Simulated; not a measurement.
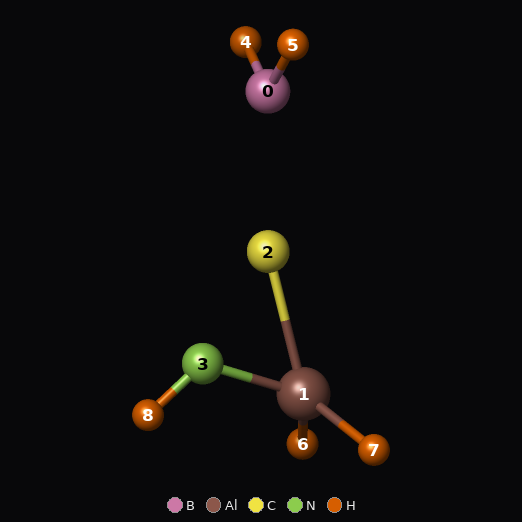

The structure as it stands in the input. Atoms are numbered from 0, in the order of the input.

Input:

```yaml
crystal:
  periodic: [false, false, false]
  atoms:
    - {symbol: B, position_ang: [-0.925836, 1.769803, -1.329904]}
    - {symbol: Al, position_ang: [0.964363, -1.284182, 0.453616]}
    - {symbol: C, position_ang: [-0.082052, 0.222005, -0.180990]}
    - {symbol: N, position_ang: [-0.074518, -0.655562, 1.309970]}
    - {symbol: H, position_ang: [-1.805498, 1.559394, -2.112880]}
    - {symbol: H, position_ang: [-0.521937, 2.893980, -1.267378]}
    - {symbol: H, position_ang: [0.685005, -2.706036, -0.005394]}
    - {symbol: H, position_ang: [2.400902, -1.126438, 0.924650]}
    - {symbol: H, position_ang: [-0.315174, -1.027997, 2.211753]}
basis:
  gaussian: {orbitals: def2-SVP}
hamiltonian: {xc: pbe, dispersion: d4}
relax: {f_tol: 0.03, max_steps: 250}
```

Command:

```sh
dft run in.yaml --threads 2 --pin off --events-out ev --progress --plain --max-ram 4352MiB
```

Result (its end):

```
mean field -9868.00357199 eV, -362.6424424975 hartree, gradient 1.8e-5 eV, S^2 0.000000; 1 other end points of the search recorded, 0 dependent functions left out
the calculation of the forces begins
reference -9868.00361311 eV, -362.6424440086 hartree; 18, 18 occupied and 67, 67 virtual orbitals, 967 factors
Total energy: -9868.17228691 eV, -362.6486426567 hartree
Atom 0 at    -0.464725     1.021038    -0.886358 Å, force    -0.001828    -0.004764     0.008084 eV/Å
Atom 1 at     0.893740    -0.947238     0.012237 Å, force     0.005644    -0.005220    -0.006441 eV/Å
Atom 2 at    -0.660622     0.439416     0.421921 Å, force    -0.003527     0.002892     0.001554 eV/Å
Atom 3 at    -0.416141    -0.386223     1.365139 Å, force    -0.011921     0.003672     0.016851 eV/Å
Atom 4 at    -1.159537     0.631479    -1.806465 Å, force     0.001493    -0.004056    -0.000019 eV/Å
Atom 5 at     0.266068     1.988423    -0.991412 Å, force     0.003866    -0.001441     0.002361 eV/Å
Atom 6 at     0.435775    -2.272301    -0.737132 Å, force     0.002902     0.003333    -0.003218 eV/Å
Atom 7 at     2.359054    -0.442766     0.365954 Å, force     0.000137     0.000568    -0.005134 eV/Å
Atom 8 at    -0.928359    -0.386863     2.259559 Å, force     0.003234     0.005015    -0.014038 eV/Å
Dipole moment:    -0.176427    -0.105459     0.483184 e Å
```

Timing: the run behind this (9 atoms in its input) needed 23 s on 2 threads of Arm Neoverse V2. The host was shared, and the program was a development build.
